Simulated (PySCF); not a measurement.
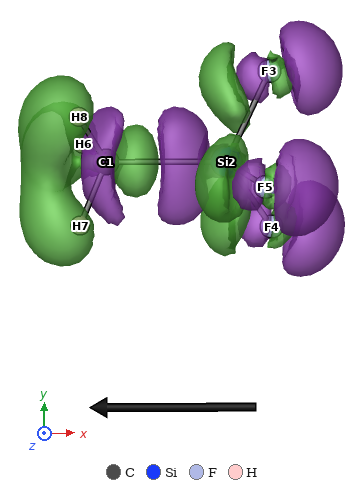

*CH3F3Si, SMILES `C[Si](F)(F)F`. Change of the electron density in a uniform field of 0.21 V/Å along −x (arrow), surfaces at ±0.0015 e/Å³ (purple: gain, green: loss).*

PySCF calculation, B3LYP/def2-SVPD, gas phase; geometry: GFN2-xTB. No frequency check shows the geometry to be a minimum.

The calculation's input:

```python
import numpy as np
from pyscf import gto, scf, dft
from pyscf.scf import atom_ks, atom_hf
from scipy.linalg import block_diag

def solve(mol, dm0=None, hcore=None):
    mf = (dft.UKS if mol.spin else dft.RKS)(mol, xc='b3lyp')
    mf.grids.level = 3
    mf = mf.density_fit(auxbasis='def2-universal-jkfit')
    mf.conv_tol, mf.max_cycle = 1e-8, 80
    if hcore is not None:
        mf.get_hcore = lambda *args: hcore
    mf.kernel(dm0)
    if not mf.converged:
        mf = mf.newton().run(mf.mo_coeff, mf.mo_occ, max_cycle=30)
    assert mf.converged, 'SCF not converged'
    return mf

mol = gto.M(atom='''
C     -1.86308     0.00001    -0.00017
Si     0.00720    -0.00002    -0.00001
F      0.66124     1.42530    -0.24518
F      0.66154    -0.92509    -1.11154
F      0.66069    -0.50018     1.35714
H     -2.25753     0.35689    -0.94864
H     -2.25791    -0.99924     0.16395
H     -2.25813     0.64235     0.78209
''', basis='def2-svpd', charge=0, spin=0, verbose=4)
field = np.array([0.004, 0.0, 0.0])  # atomic units
mol.set_common_orig(mol.atom_charges() @ mol.atom_coords() / mol.atom_charges().sum())
mf = solve(mol)
out = dict(dm0=mf.make_rdm1(), d0=mf.dip_moment(unit='AU'), e0=mf.e_tot)
for name, sign in (('p', 1), ('m', -1)):
    h = mf.get_hcore() + sign * np.einsum('x,xij->ij', field, mol.intor('int1e_r'))
    mi = solve(mol, mf.make_rdm1(), h)
    out.update({'dm' + name: mi.make_rdm1(), 'd' + name: mi.dip_moment(unit='AU'), 'e' + name: mi.e_tot})
# spherically averaged free atoms, for the promolecule
atm = atom_ks.get_atm_nrks(mol, xc='b3lyp')
pro = block_diag(*[(atm[a[0]][2] * atm[a[0]][3]) @ atm[a[0]][2].T for a in mol._atom])
np.savez('result.npz', pro=pro, **out)
```

Launched as:

```sh
OMP_NUM_THREADS=1 python input.py
```

The run took 33 s on 1 thread of Arm Neoverse V1 (shared host), peak memory 0.6 GiB.

Partitions, critical points and surface values were worked out afterwards from this run's density.

The field was applied in both directions; the picture shows the one opposite to the script's first.

> How large is the response?

The induced dipole is 0.41 D (along the field); α along this axis, from the fields in both directions, is 40 bohr³ (5.9 Å³).
